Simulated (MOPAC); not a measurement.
# C4H10O2 (2,3-butanediol) at PM7-HH

Aim: the electrostatic solvation energy at fixed shape (COSMO, methanol) of C4H10O2 (2,3-butanediol) at PM7-HH, from 2 runs. 

Program for the calculation: MOPAC 23.2.5.

9 further runs of the same task are left out: 9 set aside as unsound or not needed.

## 1. The molecule

C4H10O2 has 16 atoms, charge 0, and is taken as a singlet. SMILES: `CC(O)C(C)O`. The shape comes from a force field and isn't a relaxed structure. This is one conformer, not always the lowest.

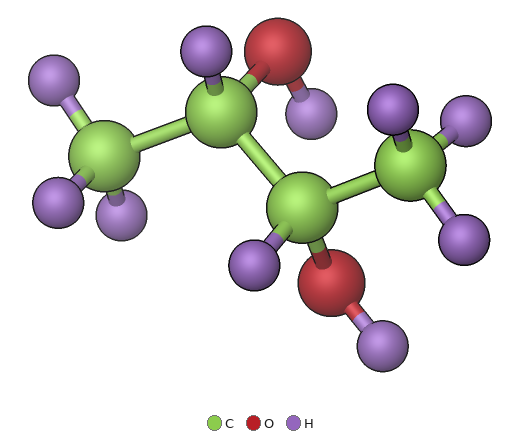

Viewed from a chosen angle; carbon green, oxygen red, hydrogen purple.

## 2. Energy and gradient at PM7-HH

mol.xyz

```xyz
16
job C4H10O2
C      0.103300    -1.806700    -0.975100
C      0.272400    -0.268000    -0.803100
O      1.642500    -0.049800    -0.607500
C     -0.438700     0.306100     0.393600
C     -0.367600     1.801200     0.497700
O     -0.004500    -0.284700     1.596500
H     -0.975900    -1.986500    -1.148300
H      0.665900    -2.108300    -1.853800
H      0.409700    -2.312200    -0.076000
H     -0.008300     0.258500    -1.697800
H      1.823500    -0.317800     0.355500
H     -1.552900     0.038800     0.322200
H     -0.769900     2.338400    -0.406000
H      0.644700     2.109300     0.717900
H     -0.952800     2.164700     1.369800
H     -0.514200     0.094300     2.358600
```

job.mop

```
PM7-HH PRECISE PL 1SCF GRADIENTS BONDS AUX(PRECISION=9) THREADS=1
job C4H10O2

C    0.000000  1    0.000000  1    0.000000  1     0   0   0
C    1.557490  1    0.000000  1    0.000000  1     1   0   0
O    1.401087  1  105.988563  1    0.000000  1     2   1   0
C    1.505771  1  114.403513  1  242.422370  1     2   1   3
C    1.500405  1  114.373307  1  184.667361  1     4   2   1
O    1.408738  1  111.910986  1   58.556357  1     4   2   1
H    1.107700  1  106.463602  1  180.977517  1     1   2   3
H    1.086092  1  107.905523  1  298.397059  1     1   2   3
H    1.076007  1  109.933567  1   62.602659  1     1   2   3
H    1.075399  1  111.312952  1  116.190179  1     2   1   3
H    1.015851  1  105.396172  1  283.078787  1     3   2   1
H    1.148037  1  108.670923  1  303.369104  1     4   2   1
H    1.125657  1  113.760140  1   57.038704  1     5   4   2
H    1.080817  1  110.033699  1  291.460193  1     5   4   2
H    1.111373  1  110.818468  1  177.128085  1     5   4   2
H    0.992084  1  109.716774  1  181.902976  1     6   4   2
```

On the command line:

```
$ obabel mol.xyz -omopin -xk "PM7-HH PRECISE PL 1SCF GRADIENTS BONDS AUX(PRECISION=9) THREADS=1" -O job.mop
$ mopac job.mop
```

job.out:

```text
MOPAC v23.2.5
PM7-HH CALCULATION RESULTS
[...]
           Empirical Formula: C4 H10 O2  =    16 atoms
      MOLECULAR POINT GROUP   :   C1
[...]
     SCF FIELD WAS ACHIEVED
[...]
          FINAL HEAT OF FORMATION =        -93.50505 KCAL/MOL =    -391.22513 KJ/MOL
          COSMO AREA              =        132.04 SQUARE ANGSTROMS
          COSMO VOLUME            =        123.91 CUBIC ANGSTROMS
          GRADIENT NORM           =         79.30072          =       19.82518 PER ATOM
          IONIZATION POTENTIAL    =         10.289654 EV
          HOMO LUMO ENERGIES (EV) =        -10.290  2.416
          NO. OF FILLED LEVELS    =         19
          MOLECULAR WEIGHT        =         90.1218         POINT GROUP:  C1
[...]
                             CARTESIAN COORDINATES
   1    C        0.000000000     0.000000000     0.000000000
   2    C        1.557490000     0.000000000     0.000000000
   3    O        1.943413067     1.346888328     0.000000000
   4    C        2.179614747    -0.634816902    -1.215448314
   5    C        3.675892385    -0.733890617    -1.164923151
   6    O        1.775925617     0.001512817    -2.405684563
   7    H       -0.313929029    -1.062129665     0.018122636
   8    H       -0.333917188     0.491504718     0.909130495
   9    H       -0.366843458     0.465469670    -0.898084032
  10    H        1.948356494    -0.442169204     0.898995433
  11    H        1.804645979     1.667201894    -0.953989606
  12    H        1.786683569    -1.709304663    -1.310685354
  13    H        4.063133626    -1.298290386    -0.271278477
[...]
              NET ATOMIC CHARGES AND DIPOLE CONTRIBUTIONS
  ATOM NO.   TYPE          CHARGE      No. of ELECS.   s-Pop       p-Pop
    1          C          -0.477173        4.4772     1.06611     3.41106
    2          C           0.137624        3.8624     1.08171     2.78067
    3          O          -0.545732        6.5457     1.86278     4.68295
    4          C           0.098998        3.9010     1.08004     2.82096
    5          C          -0.500893        4.5009     1.06022     3.44067
    6          O          -0.570349        6.5703     1.84894     4.72141
    7          H           0.142881        0.8571     0.85712
    8          H           0.159513        0.8405     0.84049
    9          H           0.161846        0.8382     0.83815
   10          H           0.135215        0.8648     0.86479
   11          H           0.337979        0.6620     0.66202
   12          H           0.112628        0.8874     0.88737
[...]
 DIPOLE           X         Y         Z       TOTAL
 POINT-CHG.     0.505    -2.984    -0.520     3.071
 HYBRID         0.208     0.224    -0.784     0.841
 SUM            0.714    -2.760    -1.304     3.134
[...]
 * JOB ENDED NORMALLY *
[...]
```

Run time: 0.04 s. Hardware: 1 thread of Arm Neoverse N1, shared host.

## 3. Energy and gradient at PM7-HH (COSMO methanol)

Changes to mol.xyz since step 2:

```diff
@@ -1,3 +1,3 @@
 16
-job C4H10O2
+C4H10O2, PM7-HH
 C      0.103300    -1.806700    -0.975100
```

calc.mop

```
PM7-HH BONDS SINGLET PL 1SCF GRADIENTS EPS=32.6 PRECISE THREADS=1 AUX(PRECISION=6)
C4H10O2, PM7-HH

C    0.000000  1    0.000000  1    0.000000  1     0   0   0
C    1.557490  1    0.000000  1    0.000000  1     1   0   0
O    1.401087  1  105.988563  1    0.000000  1     2   1   0
C    1.505771  1  114.403513  1  242.422370  1     2   1   3
C    1.500405  1  114.373307  1  184.667361  1     4   2   1
O    1.408738  1  111.910986  1   58.556357  1     4   2   1
H    1.107700  1  106.463602  1  180.977517  1     1   2   3
H    1.086092  1  107.905523  1  298.397059  1     1   2   3
H    1.076007  1  109.933567  1   62.602659  1     1   2   3
H    1.075399  1  111.312952  1  116.190179  1     2   1   3
H    1.015851  1  105.396172  1  283.078787  1     3   2   1
H    1.148037  1  108.670923  1  303.369104  1     4   2   1
H    1.125657  1  113.760140  1   57.038704  1     5   4   2
H    1.080817  1  110.033699  1  291.460193  1     5   4   2
H    1.111373  1  110.818468  1  177.128085  1     5   4   2
H    0.992084  1  109.716774  1  181.902976  1     6   4   2
```

On the command line:

```
$ obabel mol.xyz -omopin -xk "PM7-HH BONDS SINGLET PL 1SCF GRADIENTS EPS=32.6 PRECISE THREADS=1 AUX(PRECISION=6)" -O calc.mop
$ mopac calc.mop
```

calc.out (excerpt; [...] marks lines left out):

```text
MOPAC v23.2.5
PM7-HH CALCULATION RESULTS
[...]
           Empirical Formula: C4 H10 O2  =    16 atoms
      MOLECULAR POINT GROUP   :   C1
[...]
     SCF FIELD WAS ACHIEVED
[...]
          FINAL HEAT OF FORMATION =       -101.89981 KCAL/MOL =    -426.34882 KJ/MOL
          VAN DER WAALS AREA      =        132.04 SQUARE ANGSTROMS
          DIELECTRIC ENERGY       =         -0.41335 EV
          COSMO AREA              =        132.04 SQUARE ANGSTROMS
          COSMO VOLUME            =        123.91 CUBIC ANGSTROMS
          GRADIENT NORM           =         78.25593          =       19.56398 PER ATOM
          IONIZATION POTENTIAL    =         10.681981 EV
          HOMO LUMO ENERGIES (EV) =        -10.682  2.413
          NO. OF FILLED LEVELS    =         19
          MOLECULAR WEIGHT        =         90.1218         POINT GROUP:  C1
[...]
                             CARTESIAN COORDINATES
   1    C        0.000000000     0.000000000     0.000000000
   2    C        1.557490000     0.000000000     0.000000000
   3    O        1.943413067     1.346888328     0.000000000
[...]
              NET ATOMIC CHARGES AND DIPOLE CONTRIBUTIONS
  ATOM NO.   TYPE          CHARGE      No. of ELECS.   s-Pop       p-Pop
    1          C          -0.489759        4.4898     1.06678     3.42297
    2          C           0.150555        3.8494     1.08473     2.76472
    3          O          -0.624763        6.6248     1.85662     4.76814
    4          C           0.111010        3.8890     1.07936     2.80963
    5          C          -0.511816        4.5118     1.06067     3.45115
    6          O          -0.631056        6.6311     1.84412     4.78694
    7          H           0.159943        0.8401     0.84006
    8          H           0.159874        0.8401     0.84013
    9          H           0.159741        0.8403     0.84026
   10          H           0.144232        0.8558     0.85577
   11          H           0.370387        0.6296     0.62961
   12          H           0.134494        0.8655     0.86551
[...]
 DIPOLE           X         Y         Z       TOTAL
 POINT-CHG.     0.620    -3.787    -0.814     3.923
 HYBRID         0.179     0.348    -0.775     0.868
 SUM            0.799    -3.439    -1.590     3.872
[...]
 * JOB ENDED NORMALLY *
[...]
```

Wall time 0.04 s (1 thread of Arm Neoverse N1, shared host).

## 4. Results

Level: PM7-HH.

| quantity | value |
| --- | --- |
| gas phase: dipole moment | 3.13 D |
| gas phase: HOMO energy | -10.29 eV |
| gas phase: LUMO energy | 2.42 eV |
| gas phase: HOMO–LUMO gap | 12.71 eV |
| gas phase: heat of formation | -93.5 kcal/mol |
| COSMO, methanol: dipole moment | 3.87 D |
| COSMO, methanol: HOMO energy | -10.68 eV |
| COSMO, methanol: LUMO energy | 2.41 eV |
| COSMO, methanol: HOMO–LUMO gap | 13.10 eV |
| COSMO, methanol: heat of formation | -101.9 kcal/mol |
| energy change from gas to solvent at fixed shape | -0.364 eV |

In words: The solvent model (COSMO, methanol) lowers the energy by 0.36 eV (−8.4 kcal/mol) at the same shape. It holds the electrostatic part alone, without cavity or dispersion terms.
